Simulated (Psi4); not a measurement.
## Single-point calculation, with input and output: CH4AlClO (part 1 of 2)

CH4AlClO, computed with MP2/def2-TZVP, UHF (Psi4 1.11).

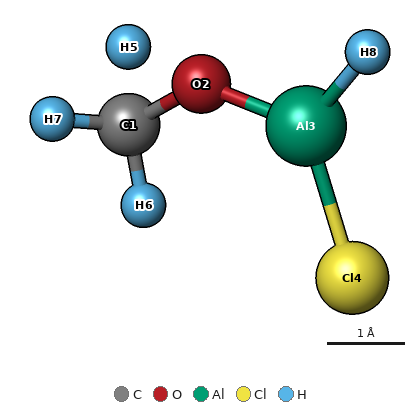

Figure 1. The structure (ball-and-stick view, seen at an oblique angle; atoms are numbered from 1 in the order of the input). Sticks mark near contacts. Bond lengths as drawn: Al–Cl 2.10 Å, Al–H 1.56 Å, Al–O 1.67 Å, C–H 1.09 to 1.10 Å and C–O 1.40 Å.

**Input file (job.in)**
```
memory 1600 MB

molecule m {
  C
  O 1 1.399641
  Al 2 1.672278 1 136.49692
  Cl 3 2.096715 2 118.94137 1 -0.00159
  H 1 1.9698 2 109.86062 3 -120.25772
  H 1 1.095722 2 112.32495 3 0.39196
  H 1 1.094272 6 108.33105 2 -121.50575
  H 3 1.563265 2 119.76069 1 179.99979
  units angstrom
  symmetry c1
}

set {
  reference       uhf
  guess_mix       true
  num_frozen_docc 12
}

set reference uhf
set stability_analysis follow
set max_attempts 5
energy('scf/def2-TZVP')
set stability_analysis none
set guess read
set guess_mix false

energy('mp2/def2-TZVP')
```

Machine: 1 thread of Intel Xeon @ 2.50GHz (Skylake/Cascade Lake), 96 GiB of memory available, shared host.

Command:
```bash
psi4 job.in job.out -n 1
```

**Output**
```
Psi4 1.11 release

   => Loading Basis Set <=

    Name: DEF2-TZVP
    Role: ORBITAL
    Keyword: BASIS

         ---------------------------------------------------------
                                   SCF
                              UHF Reference
                        1 Threads,   1525 MiB Core
         ---------------------------------------------------------

  ==> Geometry <==

    Molecular point group: c1
    Full point group: C1

    Geometry (in Angstrom), charge = 0, multiplicity = 1:

       Center              X                  Y                   Z               Mass
    ------------   -----------------  -----------------  -----------------  -----------------
         C           -0.007609300790     1.516689152483    -1.792770490833    12.000000000000
         O           -0.007609300790     1.516689152483    -0.393129490833    15.994914619570
         AL          -0.007609300790     0.365503733332     0.819836230041    26.981538530000
         CL          -0.007660219712    -1.663859347649     0.292674704335    34.968852682000
         H            1.592641091806     2.450216569816    -2.461976947828     1.007825032230
         H           -0.014543218539     0.503121377822    -2.208990370509     1.007825032230
         H           -0.889619941320     2.047294213857    -2.164182268811     1.007825032230
         H           -0.007604326832     0.815671097611     2.316882256167     1.007825032230

  Running in c1 symmetry.

  Rotational constants: A =      0.29843  B =      0.08046  C =      0.06499 [cm^-1]
  Rotational constants: A =   8946.82505  B =   2412.11372  C =   1948.30872 [MHz]
  Nuclear repulsion =  193.449787132393141

  Charge       = 0
  Multiplicity = 1
  Electrons    = 48
  Nalpha       = 24
  Nbeta        = 24

  ==> Algorithm <==

  SCF Algorithm Type is DF.
  DIIS enabled.
  MOM disabled.
  Fractional occupation disabled.
  Guess Type is SAD.
  Energy threshold   = 1.00e-06
  Density threshold  = 1.00e-06
  Integral threshold = 1.00e-12

  ==> Primary Basis <==

  Basis Set: DEF2-TZVP
    Blend: DEF2-TZVP
    Number of shells: 64
    Number of basis functions: 160
    Number of Cartesian functions: 180
    Spherical Harmonics?: true
    Max angular momentum: 3

   => Loading Basis Set <=

    Name: (DEF2-TZVP AUX)
    Role: JKFIT
    Keyword: DF_BASIS_SCF

  ==> Integral Setup <==

  DFHelper Memory: AOs need 0.094 GiB; user supplied 1.118 GiB.
  SCF_SUBTYPE=INCORE selected. In-core MEM_DF algorithm will be used.
  Using in-core AOs.

  ==> MemDFJK: Density-Fitted J/K Matrices <==

    J tasked:                   Yes
    K tasked:                   Yes
    wK tasked:                   No
    Memory [MiB]:              1144
    Algorithm:                 Core
    Schwarz Cutoff:           1E-12
    Mask sparsity (%):       5.4453
    Fitting Condition:        1E-10

   => Auxiliary Basis Set <=

  Basis Set: (DEF2-TZVP AUX)
    Blend: DEF2-UNIVERSAL-JKFIT
    Number of shells: 150
    Number of basis functions: 480
    Number of Cartesian functions: 572
    Spherical Harmonics?: true
    Max angular momentum: 4

  Minimum eigenvalue in the overlap matrix is 1.6999598727E-03.
  Reciprocal condition number of the overlap matrix is 2.5624655921E-04.
    Using symmetric orthogonalization.

  ==> Pre-Iterations <==

  SCF Guess: Superposition of Atomic Densities via on-the-fly atomic UHF (no occupation information).

   -------------------------
    Irrep   Nso     Nmo
   -------------------------
     A        160     160
   -------------------------
    Total     160     160
   -------------------------

  ==> Iterations <==

                           Total Energy        Delta E     RMS |[F,P]|

   @DF-UHF iter SAD:  -815.34235757939598   -8.15342e+02   0.00000e+00
  Mixing beta HOMO/LUMO orbitals (24,25)
   @DF-UHF iter   1:  -816.39049785497264   -1.04814e+00   3.25736e-03 DIIS/ADIIS
   @DF-UHF iter   2:  -816.17969092089220    2.10807e-01   4.24517e-03 DIIS/ADIIS
   @DF-UHF iter   3:  -816.39101949018254   -2.11329e-01   3.97444e-03 DIIS/ADIIS
   @DF-UHF iter   4:  -816.52732936277721   -1.36310e-01   5.73962e-04 DIIS/ADIIS
   @DF-UHF iter   5:  -816.54122295005050   -1.38936e-02   2.44594e-04 DIIS/ADIIS
   @DF-UHF iter   6:  -816.54426185568957   -3.03891e-03   1.18286e-04 DIIS/ADIIS
   @DF-UHF iter   7:  -816.54500493896387   -7.43083e-04   6.13012e-05 DIIS
   @DF-UHF iter   8:  -816.54523506718408   -2.30128e-04   2.69653e-05 DIIS
   @DF-UHF iter   9:  -816.54529475611446   -5.96889e-05   1.38247e-05 DIIS
   @DF-UHF iter  10:  -816.54531271969927   -1.79636e-05   5.06237e-06 DIIS
   @DF-UHF iter  11:  -816.54531464976662   -1.93007e-06   1.42784e-06 DIIS
   @DF-UHF iter  12:  -816.54531476380089   -1.14034e-07   5.33599e-07 DIIS
  Energy and wave function converged.

    Wavefunction stable under totally symmetric rotations.
    Lowest totally symmetric eigenvalue: 0.160440
    Lowest UHF->UHF stability eigenvalues:
       A 0.160440

    Stability analysis over.

  ==> Post-Iterations <==

   @Spin Contamination Metric:   6.270044811E-01
   @S^2 Expected:                0.000000000E+00
   @S^2 Observed:                6.270044811E-01
   @S   Expected:                0.000000000E+00
   @S   Observed:                0.000000000E+00

    Orbital Energies [Eh]
    ---------------------

    Alpha Occupied:

       1A   -104.822863     2A    -58.511048     3A    -20.565154
       4A    -11.323835     5A    -10.552657     6A     -8.019185
       7A     -8.018521     8A     -8.018443     9A     -4.924842
      10A     -3.241203    11A     -3.239785    12A     -3.238283
      13A     -1.355514    14A     -1.083047    15A     -0.924508
      16A     -0.682537    17A     -0.642011    18A     -0.588090
      19A     -0.558795    20A     -0.493519    21A     -0.477849
      22A     -0.472677    23A     -0.461470    24A     -0.391534

    Alpha Virtual:

      25A      0.063188    26A      0.090139    27A      0.108246
      28A      0.135667    29A      0.172788    30A      0.193893
      31A      0.226237    32A      0.243675    33A      0.256107
      34A      0.271313    35A      0.290534    36A      0.311186
      37A      0.312906    38A      0.343847    39A      0.350046
      40A      0.356015    41A      0.381206    42A      0.425489
      43A      0.448197    44A      0.494750    45A      0.513032
      46A      0.524776    47A      0.570876    48A      0.572692
      49A      0.592415    50A      0.627063    51A      0.632195
      52A      0.645080    53A      0.677292    54A      0.707613
      55A      0.712764    56A      0.731749    57A      0.743529
      58A      0.780422    59A      0.842036    60A      0.879562
      61A      0.883630    62A      0.895806    63A      0.918192
      64A      0.941285    65A      0.958909    66A      0.981213
      67A      1.002868    68A      1.049907    69A      1.080464
      70A      1.103491    71A      1.127321    72A      1.141884
      73A      1.188175    74A      1.225144    75A      1.270433
      76A      1.282482    77A      1.331665    78A      1.360017
      79A      1.439196    80A      1.613818    81A      1.717191
      82A      1.743258    83A      1.782387    84A      1.793062
      85A      1.891768    86A      1.979267    87A      2.007930
      88A      2.028376    89A      2.052754    90A      2.097983
      91A      2.127608    92A      2.137354    93A      2.145056
      94A      2.195984    95A      2.215756    96A      2.231371
      97A      2.263145    98A      2.266293    99A      2.304015
     100A      2.312553   101A      2.340638   102A      2.378750
     103A      2.409065   104A      2.418778   105A      2.433666
     106A      2.464613   107A      2.488887   108A      2.504662
     109A      2.562314   110A      2.570376   111A      2.583636
     112A      2.625249   113A      2.652424   114A      2.691529
     115A      2.707437   116A      2.744630   117A      2.803370
     118A      2.894440   119A      2.939175   120A      3.012278
     121A      3.055251   122A      3.098104   123A      3.219241
     124A      3.292881   125A      3.387324   126A      3.420064
     127A      3.466853   128A      3.481739   129A      3.495098
     130A      3.620957   131A      3.745844   132A      3.820768
     133A      3.854190   134A      3.889277   135A      3.915343
     136A      4.499328   137A      4.628195   138A      4.865244
     139A      5.589414   140A      5.598637   141A      5.758193
     142A      5.798672   143A      6.205525   144A      6.298838
     145A      6.521271   146A      6.965202   147A      7.058273
     148A      7.280400   149A      7.428896   150A      7.619397
     151A      8.249514   152A      9.870819   153A     10.059171
     154A     10.349895   155A     11.502492   156A     11.548147
     157A     11.776176   158A     23.230860   159A     25.616036
     160A     45.338261

    Beta Occupied:

       1A   -104.822872     2A    -58.510943     3A    -20.562083
       4A    -11.302901     5A    -10.552666     6A     -8.019194
       7A     -8.018534     8A     -8.018463     9A     -4.924666
      10A     -3.240890    11A     -3.239685    12A     -3.238135
      13A     -1.342880    14A     -1.083067    15A     -0.873738
      16A     -0.670139    17A     -0.629229    18A     -0.559154
      19A     -0.545125    20A     -0.490910    21A     -0.476691
      22A     -0.469177    23A     -0.461345    24A     -0.446453

    Beta Virtual:

      25A      0.063436    26A      0.100518    27A      0.126412
      28A      0.135847    29A      0.176588    30A      0.196408
      31A      0.232153    32A      0.244711    33A      0.262453
      34A      0.271883    35A      0.289088    36A      0.312070
      37A      0.313689    38A      0.345712    39A      0.351205
      40A      0.355758    41A      0.380828    42A      0.389758
      43A      0.454226    44A      0.502857    45A      0.508182
      46A      0.519388    47A      0.570406    48A      0.581414
      49A      0.599802    50A      0.632429    51A      0.643772
      52A      0.653495    53A      0.681644    54A      0.708830
      55A      0.714737    56A      0.732863    57A      0.752711
      58A      0.784482    59A      0.844020    60A      0.882976
      61A      0.890183    62A      0.897779    63A      0.918972
      64A      0.941911    65A      0.963522    66A      0.982125
      67A      1.006984    68A      1.050476    69A      1.096429
      70A      1.116699    71A      1.129847    72A      1.151744
      73A      1.189727    74A      1.228003    75A      1.281760
      76A      1.286068    77A      1.333474    78A      1.365912
      79A      1.439950    80A      1.649352    81A      1.676056
      82A      1.698591    83A      1.730948    84A      1.789255
      85A      1.890248    86A      1.980016    87A      2.008437
      88A      2.025821    89A      2.055191    90A      2.097752
      91A      2.121907    92A      2.132584    93A      2.145721
      94A      2.196358    95A      2.218221    96A      2.231758
      97A      2.265230    98A      2.267100    99A      2.306419
     100A      2.309239   101A      2.344039   102A      2.372773
     103A      2.410729   104A      2.418954   105A      2.436493
     106A      2.466163   107A      2.490348   108A      2.507066
     109A      2.566135   110A      2.570401   111A      2.583927
     112A      2.625741   113A      2.652425   114A      2.695531
     115A      2.706673   116A      2.735068   117A      2.761286
     118A      2.901693   119A      2.944929   120A      3.016729
     121A      3.063690   122A      3.109007   123A      3.219890
     124A      3.314141   125A      3.419048   126A      3.446000
     127A      3.484647   128A      3.498937   129A      3.528005
     130A      3.638458   131A      3.755526   132A      3.837872
     133A      3.869818   134A      3.901515   135A      3.928027
     136A      4.509955   137A      4.637739   138A      4.870891
     139A      5.592959   140A      5.602200   141A      5.761223
     142A      5.801666   143A      6.210581   144A      6.300378
     145A      6.525077   146A      6.972196   147A      7.064810
     148A      7.285769   149A      7.430327   150A      7.621463
     151A      8.249784   152A      9.871006   153A     10.059238
     154A     10.350034   155A     11.502481   156A     11.548131
     157A     11.776169   158A     23.246592   159A     25.616026
     160A     45.340087

    Final Occupation by Irrep:
              A
    DOCC [    24 ]
    SOCC [     0 ]
    NA   [    24 ]
    NB   [    24 ]

  @DF-UHF Final Energy:  -816.54531476380089

   => Energetics <=

    Nuclear Repulsion Energy =            193.4497871323931406
    One-Electron Energy =               -1514.8838076735487448
    Two-Electron Energy =                 504.8887057773548008
    Total Energy =                       -816.5453147638008886

  UHF NO Occupations:
  HONO-2 :   22  A 1.9994576
  HONO-1 :   23  A 1.9987622
  HONO-0 :   24  A 1.6148469
  LUNO+0 :   25  A 0.3851531
  LUNO+1 :   26  A 0.0012378
  LUNO+2 :   27  A 0.0005424
  LUNO+3 :   28  A 0.0005089

Computation Completed

Properties will be evaluated at   0.000000,   0.000000,   0.000000 [a0]

Properties computed using the SCF density matrix

 Multipole Moments:

 ------------------------------------------------------------------------------------
     Multipole            Electronic (a.u.)      Nuclear  (a.u.)        Total (a.u.)
 ------------------------------------------------------------------------------------

 L = 1.  Multiply by 2.5417464519 to convert [e a0] to [Debye]
 Dipole X            :         -0.9692463            0.6523311           -0.3169152
 Dipole Y            :         -6.5673132            6.6440711            0.0767579
 Dipole Z            :          5.2732550           -5.2658829            0.0073721
 Magnitude           :                                                    0.3261616

 ------------------------------------------------------------------------------------

	total time  =          6 seconds =       0.10 minutes

    SCF Algorithm Type (re)set to DF.

   => Loading Basis Set <=

    Name: DEF2-TZVP
    Role: ORBITAL
    Keyword: BASIS

         ---------------------------------------------------------
                                   SCF
                              UHF Reference
                        1 Threads,   1525 MiB Core
         ---------------------------------------------------------

  ==> Geometry <==

    Molecular point group: c1
    Full point group: C1

    Geometry (in Angstrom), charge = 0, multiplicity = 1:
```

The Psi4 run behind this (8 atoms in its input) took 10 s on one thread of Intel Xeon Platinum 8259CL (Skylake/Cascade Lake). The machine was shared with other jobs, which can slow a run.
